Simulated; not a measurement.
# Simulated STM of V monolayer on Cr(110), started antiferromagnetic, part 3 of 3

Wanted: filled- and empty-state images of V monolayer on Cr(110), started antiferromagnetic.

Plane-wave DFT, PBE, built-in PAW (the session's first sound run).

So far, work function, upper face (eV): step 2 (relaxation) 4.89.

## Step 3: Images and spectra (continued)

Level of this step: plane-wave DFT, PBE, built-in PAW; Tersoff-Hamann images.

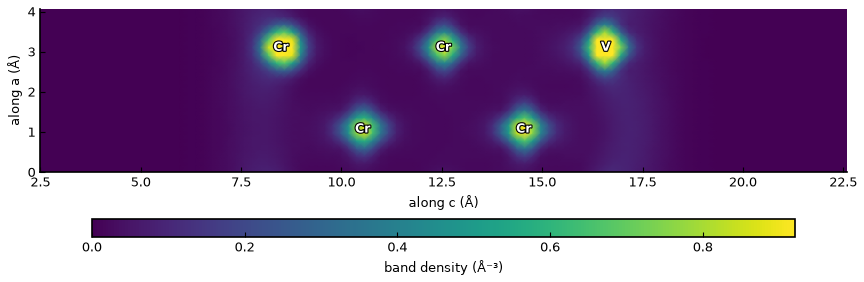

Band density in the ca plane at fractional y = 0.000, with atoms of Cr and V within 0.2 Å of it. The map starts off the cell's origin, so that atoms lie inside it. The far vacuum is left out of the map.

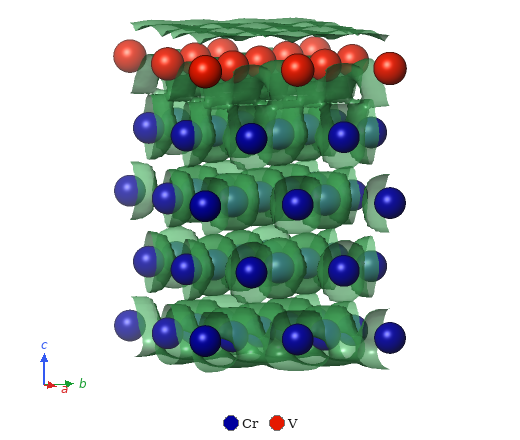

Surface of band density = 0.065 Å⁻³, which holds about 70 % of the integral of its size. 2×2×1 cells are drawn.

By hand: a state at energy E under a flat barrier decays with κ = 0.512 √(barrier in eV) Å⁻¹. For the window at +0.3 V the mean barrier is 4.91 − (+0.15) = 4.76 eV, so κ = 1.12 Å⁻¹ for states at the zone centre; the fit gives 1.12 Å⁻¹. The two agree.

Over the biases and setpoints the corrugation runs from 0.010 to 0.041 Å.

## Step 4: A changed input

A run with a changed input: it repeats the earlier run that gave the images with kpoints.mp_grid.grid from [16, 20, 1] to [4, 5, 1]; its output block differs too.

input.yaml

```yaml
crystal:
  lattice:
    - [4.0729350596, 0.0, 0.0]
    - [0.0, 2.88, 0.0]
    - [0.0, 0.0, 25.1458701193]
  atoms:
    - { symbol: Cr, position: [0.0, 0.0, 0.3380276745] }
    - { symbol: Cr, position: [0.5, 0.5, 0.3380276745] }
    - { symbol: Cr, position: [0.0, 0.5, 0.4190138373] }
    - { symbol: Cr, position: [0.5, 0.0, 0.4190138373] }
    - { symbol: Cr, position: [0.0, 0.0, 0.4990198948] }
    - { symbol: Cr, position: [0.5, 0.5, 0.4990198896] }
    - { symbol: Cr, position: [0.0, 0.5, 0.578648299] }
    - { symbol: Cr, position: [0.5, 0.0, 0.5786482824] }
    - { symbol: V, position: [0.0, 0.0, 0.6596689756], spin: 3.0 }
    - { symbol: V, position: [0.5, 0.5, 0.659668973], spin: -3.0 }
magnetization:
  spin_polarized: true
kpoints:
  mp_grid: { grid: [4, 5, 1] }
hamiltonian:
  xc: pbe
scf:
  occupations: { method: fermi_dirac, width: 0.05 }
  convergence: { dr2_threshold: 1.0e-09 }
  n_extra_bands: 22
efield:
  axis: 3
  dipole_correction: true
  ramp_position: 0.97
  ramp_width: 0.06
output:
  band_densities: [{ e_range: [-1.0, 0] }, { e_range: [0, 1.0] }]
  write_potential: true
  write_density: true
  volumetric_format: npy
```

Started as:

```console
dft run input.yaml --threads 4 --pin off --max-ram 6144MiB --backend cpu --events-out ev --progress --plain --runs-dir out
```

Numbers of over 12 decimals in the logs are rounded to 6 here.

The log of the run:

```text
[...]
Crystal: 10 atoms, lattice volume = 294.962 Å³
Basis set: ecut = 420 eV, 5777 PW (Γ)
Bands: 91, of which v1, the nominal top of the filled ones, is band 69 counted from 1 (68 counted from 0)
Symmetry: 4 space group operations
k-points: 9 of 20
[...]
Starting moments: Σ|m| = 6 μB on 2 of 10 sites
[...]
SCF iter   1: F=—  HF=-32862.969041 eV  |F-HF|=—  |Δ(HF+E_count)|=         —  Δρ=9.07e-2 (↑9.07e-2 ↓9.07e-2)  dr2=9.58e1  dr2_m=8.73e0  M=0.000 μB ∫|m|=0.994 μB  β_m=0.30  ethr=3.10e-3  p=0.000 e·Å  D=4.21e-7 V/Å  ΔV_dip=-0.00 eV  dr2_dipole=2.06e1  V_vac-E_F(+/−)=7.16/7.16 eV  ⟨swp⟩=8.1  Hψ=7297  notcnv=0  defer=6
[...]
SCF iter  29: F=-32842.643292 eV  HF=-32842.643292 eV  |F-HF|=4.37e-10  |Δ(HF+E_count)|=  4.66e-10  Δρ=8.96e-8 (↑8.96e-8 ↓8.39e-8)  dr2=3.30e-10  dr2_m=6.94e-12  M=0.000 μB ∫|m|=10.241 μB  ethr=1.00e-12  p=-0.010 e·Å  D=-6.19e-3 V/Å  ΔV_dip=0.16 eV  dr2_dipole=1.39e-10  V_vac-E_F(+/−)=4.92/4.76 eV  ⟨swp⟩=9.9  Hψ=6360  notcnv=0
SCF 1 converged in 29 iterations: F = -32842.643292 eV  dr2 = 3.30e-10
[...]
Starting moments: Σ|m| = 20.54 μB on 10 of 10 sites
SCF iter   1: F=—  HF=-32863.952030 eV  |F-HF|=—  |Δ(HF+E_count)|=         —  Δρ=1.14e-1 (↑9.29e-2 ↓1.14e-1)  dr2=9.89e1  dr2_m=1.63e1  M=-0.262 μB ∫|m|=6.170 μB  β_m=0.32  ethr=3.10e-3  p=0.000 e·Å  D=4.21e-7 V/Å  ΔV_dip=-0.00 eV  dr2_dipole=2.33e1  V_vac-E_F(+/−)=7.15/7.15 eV  ⟨swp⟩=8.6  Hψ=7390  notcnv=0  defer=4
[...]
SCF iter  16: F=—  HF=-32842.643292 eV  |F-HF|=—  |Δ(HF+E_count)|=   1.65e-7  Δρ=1.19e-5 (↑1.16e-5 ↓1.19e-5)  dr2=8.14e-7  dr2_m=2.03e-7  M=-0.000 μB ∫|m|=10.244 μB  β_m=0.67  ethr=1.57e-9  p=-0.010 e·Å  D=-6.20e-3 V/Å  ΔV_dip=0.16 eV  dr2_dipole=4.53e-8  V_vac-E_F(+/−)=4.92/4.76 eV  ⟨swp⟩=2.3  Hψ=2965  notcnv=0  defer=72
[...]
SCF converged after 29 iterations
Magnetization: 0.0000 μB (69.0000 up, 69.0000 down)
Absolute magnetization: 10.2547 μB (∫|ρ↑−ρ↓|, with the PAW one-centre terms)
[...]
Per-site moments (μB) at R_I (Å): [(-1.902330, 1.028838), (1.902330, 1.028838), (1.155537, 1.020554), (-1.155537, 1.020554), (-0.903568, 1.017371), (0.903567, 1.017371), (0.654959, 1.017371), (-0.654960, 1.017371), (0.033749, 1.028838), (-0.033748, 1.028838)]
Free energy (F): -32842.643292 eV
[...]
Internal energy: -32842.583709 eV  (E = F + TS)
E sigma→0 (E₀):  -32842.613501 eV
Entropy (-TS):   -0.059583 eV (-5.958 meV/atom)
Fermi energy:    4.883299 eV
Dipole field:    D = -0.006176 V/Å  (p = -0.010067 e·Å, saw-weighted, corrected)
Work function:   Φ+ = 4.9163 eV   Φ− = 4.7610 eV
[...]
--- Band table (eV; the first three rows and the last of 18) ---
  k-point 0 ↑: bands = [... 65 lower, 4.2894, 4.5128, 4.8842, 5.2516, 5.4396, 5.6563, 5.7298, 5.7700, ... 18 higher]
  k-point 1 ↑: bands = [... 65 lower, 4.1659, 4.4734, 4.5573, 4.8820, 5.1294, 5.1435, 5.6984, 5.7120, ... 18 higher]
  k-point 2 ↑: bands = [... 65 lower, 4.0190, 4.1038, 4.3734, 4.5841, 4.7537, 4.8138, 5.0474, 5.2107, ... 18 higher]
  k-point 8 ↓: bands = [... 65 lower, 4.3753, 4.8400, 5.0868, 5.5006, 5.6404, 5.8111, 5.8797, 5.9574, ... 18 higher]
--- Band densities, each state counted as filled ---
  window                                       electrons  max residual (eV)  cut levels
  e_range: [-1, 0]                   5.700000 + 5.700000             3.2e-6           0
  e_range: [0, 1]                    6.250000 + 6.250000             2.7e-4           0
```

The job ended after 69 s (4 threads of Arm Neoverse V2, shared host; peak memory 1.2 GiB).

```tsv
quantity	this run	earlier run	difference
work function, upper face (eV)	4.916	4.905	0.011
work function, lower face (eV)	4.761	4.864	-0.10
dipole along the normal (e·Å)	-0.01007	-0.002666	-0.0074
decay constant at -1 V (Å⁻¹)	1.170	1.176	-0.0053
corrugation at -1 V, setpoint from 3.5 Å (Å)	0.01717	0.02047	-0.0033
corrugation at -1 V, setpoint from 3.5 Å, polarised tip (Å)	0.02343	0.02505	-0.0016
decay constant at +1 V (Å⁻¹)	1.107	1.106	7.0e-4
corrugation at +1 V, setpoint from 3.5 Å (Å)	0.01636	0.01031	0.0061
```

What moves beyond 0.01 in its unit (for the dipole 0.5 % and 5e-5 e·Å, for corrugations under 0.1 Å a tenth of their size): dipole along the normal (-0.0074 e·Å), work function, lower face (-0.103 eV), corrugation at +1 V, setpoint from 3.5 Å (+0.00605 Å), corrugation at -1 V, setpoint from 3.5 Å (-0.00329 Å) and work function, upper face (+0.0109 eV).

The change shows in the results, which are not taken further.

## Step 5: A changed input: basis.xc_grid = 4

Another changed input: it repeats the earlier run that gave the images with basis.xc_grid to 4; its output block differs too.

input.yaml: that of step 4 with these lines changed.

```diff
@@ -19,3 +19,3 @@
 kpoints:
-  mp_grid: { grid: [4, 5, 1] }
+  mp_grid: { grid: [16, 20, 1] }
 hamiltonian:
@@ -36 +36,3 @@
   volumetric_format: npy
+basis:
+  xc_grid: 4
```

The log of the run:

```text
[...]
Crystal: 10 atoms, lattice volume = 294.962 Å³
Basis set: ecut = 420 eV, 5777 PW (Γ), exchange–correlation on 120×80×720 points (64 copies of the dense FFT grid, shifted against one another)
Bands: 91, of which v1, the nominal top of the filled ones, is band 69 counted from 1 (68 counted from 0)
Symmetry: 4 space group operations
k-points: 99 of 320
[...]
Starting moments: Σ|m| = 6 μB on 2 of 10 sites
[...]
SCF iter   1: F=—  HF=-32863.098806 eV  |F-HF|=—  |Δ(HF+E_count)|=         —  Δρ=9.10e-2 (↑9.10e-2 ↓9.10e-2)  dr2=1.00e2  dr2_m=8.84e0  M=0.001 μB ∫|m|=0.966 μB  β_m=0.30  ethr=3.10e-3  p=0.000 e·Å  D=4.21e-7 V/Å  ΔV_dip=-0.00 eV  dr2_dipole=2.28e1  V_vac-E_F(+/−)=7.11/7.11 eV  ⟨swp⟩=8.3  Hψ=81332  notcnv=0  defer=85
[...]
SCF iter  29: F=-32842.665332 eV  HF=-32842.665332 eV  |F-HF|=1.16e-9  |Δ(HF+E_count)|=  1.53e-10  Δρ=1.90e-7 (↑1.90e-7 ↓1.47e-7)  dr2=9.34e-10  dr2_m=6.94e-12  M=0.000 μB ∫|m|=9.685 μB  ethr=1.00e-12  p=-0.003 e·Å  D=-1.66e-3 V/Å  ΔV_dip=0.04 eV  dr2_dipole=2.84e-10  V_vac-E_F(+/−)=4.91/4.86 eV  ⟨swp⟩=10.4  Hψ=63112  notcnv=0
SCF 1 converged in 29 iterations: F = -32842.665332 eV  dr2 = 9.34e-10
[...]
Starting moments: Σ|m| = 20.36 μB on 10 of 10 sites
SCF iter   1: F=—  HF=-32864.098243 eV  |F-HF|=—  |Δ(HF+E_count)|=         —  Δρ=1.15e-1 (↑1.15e-1 ↓9.31e-2)  dr2=9.95e1  dr2_m=1.64e1  M=0.128 μB ∫|m|=5.960 μB  β_m=0.31  ethr=3.10e-3  p=0.000 e·Å  D=4.21e-7 V/Å  ΔV_dip=-0.00 eV  dr2_dipole=2.36e1  V_vac-E_F(+/−)=7.11/7.11 eV  ⟨swp⟩=8.6  Hψ=82096  notcnv=0  defer=31
[...]
SCF iter   4: F=—  HF=-32842.641714 eV  |F-HF|=—  |Δ(HF+E_count)|=   1.66e-1  Δρ=9.06e-3 (↑9.00e-3 ↓9.06e-3)  dr2=1.20e-1  dr2_m=2.10e-1  M=-0.020 μB ∫|m|=8.406 μB  β_m=0.76  ethr=1.01e-3  p=-0.002 e·Å  D=-1.46e-3 V/Å  ΔV_dip=0.04 eV  dr2_dipole=4.12e-2  V_vac-E_F(+/−)=5.07/5.04 eV  ⟨swp⟩=4.7  Hψ=32915  notcnv=0  defer=1002
[...]
SCF converged after 29 iterations
Magnetization: 0.0000 μB (69.0000 up, 69.0000 down)
Absolute magnetization: 9.6847 μB (∫|ρ↑−ρ↓|, with the PAW one-centre terms)
[...]
Per-site moments (μB) at R_I (Å): [(-1.856538, 1.028838), (1.856539, 1.028838), (1.123505, 1.020554), (-1.123505, 1.020554), (-0.853745, 1.017371), (0.853745, 1.017371), (0.559743, 1.017371), (-0.559743, 1.017371), (-0.052144, 1.028838), (0.052145, 1.028838)]
Free energy (F): -32842.665332 eV
[...]
Internal energy: -32842.602036 eV  (E = F + TS)
E sigma→0 (E₀):  -32842.633684 eV
Entropy (-TS):   -0.063296 eV (-6.330 meV/atom)
Fermi energy:    4.851134 eV
Dipole field:    D = -0.001638 V/Å  (p = -0.002670 e·Å, saw-weighted, corrected)
Work function:   Φ+ = 4.9055 eV   Φ− = 4.8643 eV
[...]
--- Band table (eV; the first three rows and the last of 198) ---
  k-point 0 ↑: bands = [... 65 lower, 4.2822, 4.5020, 4.8811, 5.2044, 5.4276, 5.6234, 5.6883, 5.7378, ... 18 higher]
  k-point 1 ↑: bands = [... 65 lower, 4.3319, 4.4570, 4.8315, 5.1896, 5.4126, 5.6007, 5.7152, 5.7406, ... 18 higher]
  k-point 2 ↑: bands = [... 65 lower, 4.2829, 4.4494, 4.7221, 5.1666, 5.3582, 5.3620, 5.7697, 5.8740, ... 18 higher]
  k-point 98 ↓: bands = [... 65 lower, 4.9080, 5.3145, 5.5366, 5.8398, 5.8731, 5.8806, 6.0172, 6.0255, ... 18 higher]
--- Band densities, each state counted as filled ---
  window                                       electrons  max residual (eV)  cut levels
  e_range: [-1, 0]                   5.684375 + 5.684375             3.8e-6           0
  e_range: [0, 1]                    6.325000 + 6.325000             4.9e-4           0
```

Elapsed: 10 min, on 4 threads; peak memory 5.2 GiB; 41 min of CPU time.

Numbers from this step:

* energy at zero smearing: -32842.6337 eV
* dipole along the normal: -0.002670 e·Å
* decay constant at -1 V: 1.175 Å⁻¹
* decay constant at +1 V: 1.105 Å⁻¹
* step between the vacuum levels: 0.04119 eV

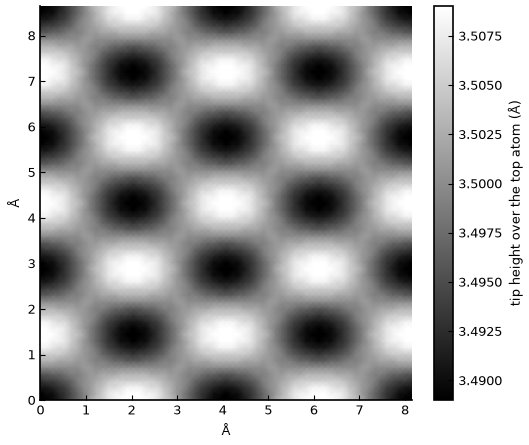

Tip height over the top atom over a1 and a2. Constant current at the density 4.684e-04 e/Å^3, sample bias -1 V. The cell is repeated, with its origin at the lower left corner.

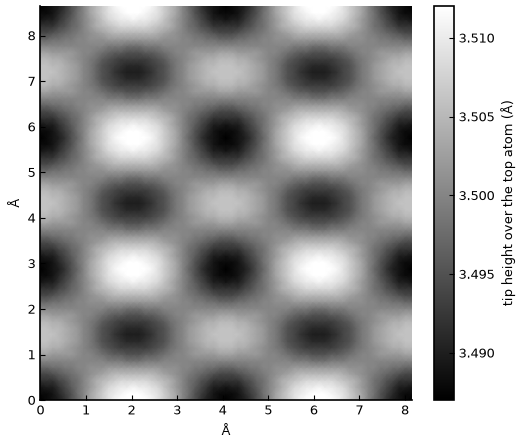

Tip height over the top atom over a1 and a2. Constant current at the density 4.684e-04 e/Å^3, sample bias -1 V, tip polarisation 0.4 along the up spin. The cell is repeated, with its origin at the lower left corner.

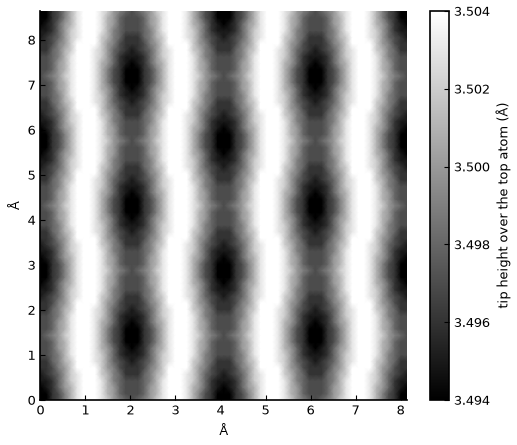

Tip height over the top atom over a1 and a2. Constant current at the density 3.295e-04 e/Å^3, sample bias +1 V. The cell is repeated, with its origin at the lower left corner.

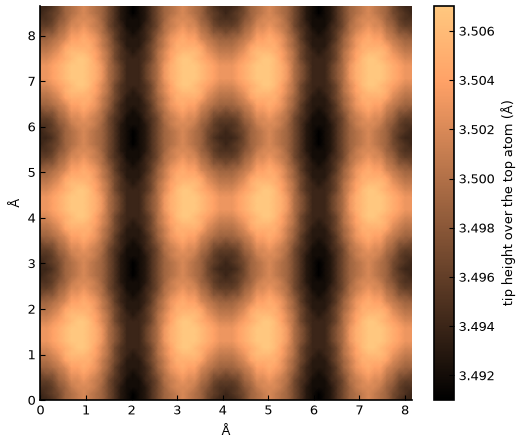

Tip height over the top atom over a1 and a2. Constant current at the density 3.295e-04 e/Å^3, sample bias +1 V, tip polarisation 0.4 along the up spin. The cell is repeated, with its origin at the lower left corner.

```tsv
quantity	this run	earlier run	difference
work function, upper face (eV)	4.905	4.905	8.2e-5
work function, lower face (eV)	4.864	4.864	2.3e-5
dipole along the normal (e·Å)	-0.002670	-0.002666	-3.8e-6
decay constant at -1 V (Å⁻¹)	1.175	1.176	-0.0010
corrugation at -1 V, setpoint from 3.5 Å (Å)	0.02071	0.02047	2.5e-4
corrugation at -1 V, setpoint from 3.5 Å, polarised tip (Å)	0.02528	0.02505	2.3e-4
decay constant at +1 V (Å⁻¹)	1.105	1.106	-0.0011
corrugation at +1 V, setpoint from 3.5 Å (Å)	0.01033	0.01031	2.5e-5
```

Nothing in the table moves by 0.01 in its unit (for the dipole 0.5 % and 5e-5 e·Å).

## Step 6: Summary of results

```yaml
work_function: 4.91 eV
filled_states_sample_bias_minus_0p3_v_setpoint_the_mean_density_at_3p5_a: corrugation 0.017 Å, highest over Cr
filled_states_sample_bias_minus_1_v_setpoint_the_mean_density_at_3p5_a: corrugation 0.020 Å, highest over Cr
filled_states_sample_bias_minus_2_v_setpoint_the_mean_density_at_3p5_a: corrugation 0.024 Å, highest over Cr
empty_states_sample_bias_plus_0p3_v_setpoint_the_mean_density_at_3p5_a: corrugation 0.034 Å, highest over Cr
empty_states_sample_bias_plus_1_v_setpoint_the_mean_density_at_3p5_a: corrugation 0.010 Å, highest 1.1 Å off the nearest upper atom (V)
empty_states_sample_bias_plus_2_v_setpoint_the_mean_density_at_3p5_a: corrugation 0.041 Å, highest over V
```

What this shows: The bright spots lie over Cr in the filled states and over Cr or, by bias and height, over a point to the side of V or, by bias and height, over V in the empty states, with corrugations from 0.010 to 0.041 Å. Between 3 and 5 Å the density falls as exp(−2κz) with κ from 1.10 to 1.19 Å⁻¹, so the current drops by a factor of 9.0 to 11 per ångström. A spin-polarised tip changes the corrugation; over all biases run the largest change is from 0.034 to 0.053 Å. Atoms of opposite moment, alike to a plain tip, then look different. The Tersoff-Hamann model takes an s-wave tip and leaves out forces between tip and sample. The in-plane cell was held at the value typed in, not relaxed. The magnetic order is the one reached from the typed start; other orders were not compared.

[Logs are printed without paths, hosts, clocks, repeated set-up lines and the standing remarks that a program may print on its own settings, such as how far it seeks lower states.]

[Hosts, paths, dates, database ids (printed as entryN), source tags and the programs' standing remarks are cut or masked in the printed files.]
